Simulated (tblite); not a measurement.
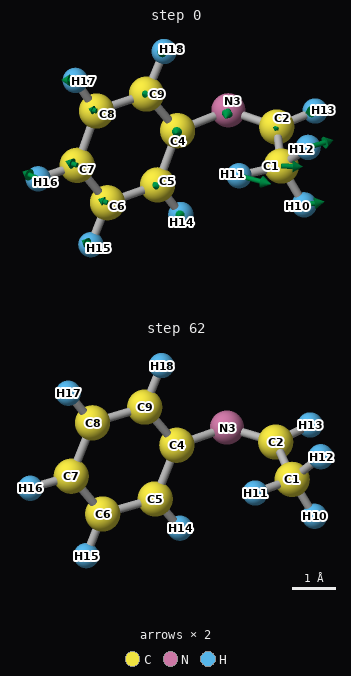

The structure of C8H9N before (top) and after (bottom) a relaxation, at one scale. The green arrows give the displacements, magnified 2 times.

Style: ball-and-stick. Shown at a tilt.

Level of theory: tblite 0.8.0, GFN2-xTB geometry optimisation, gas phase. 

**Summarise the run.**

The energy falls by 6.32 kcal/mol in 62 geometry steps. The atom that moves furthest after the best rigid fit is H11 (0.43 Å). Largest moves by element: H 0.43 Å, C 0.26 Å, N 0.17 Å. Some distances before and after: C2–N3 1.300 → 1.254 Å, C1–H10 1.130 → 1.089 Å, C1–H12 1.125 → 1.089 Å, N3–C4 1.414 → 1.382 Å. Among the angles between lasting bonds that change: C2–N3–C4 120.1° → 126.4°, C1–C2–N3 122.2° → 127.8°, C7–C8–H17 124.4° → 120.0°.

Cost: the GFN2-xTB geometry optimisation behind this (18 atoms in its input) took 2.2 s of wall time on one thread of Intel Xeon at 2.5 GHz, with a peak memory of 0.18 GiB. The host was shared with other jobs.
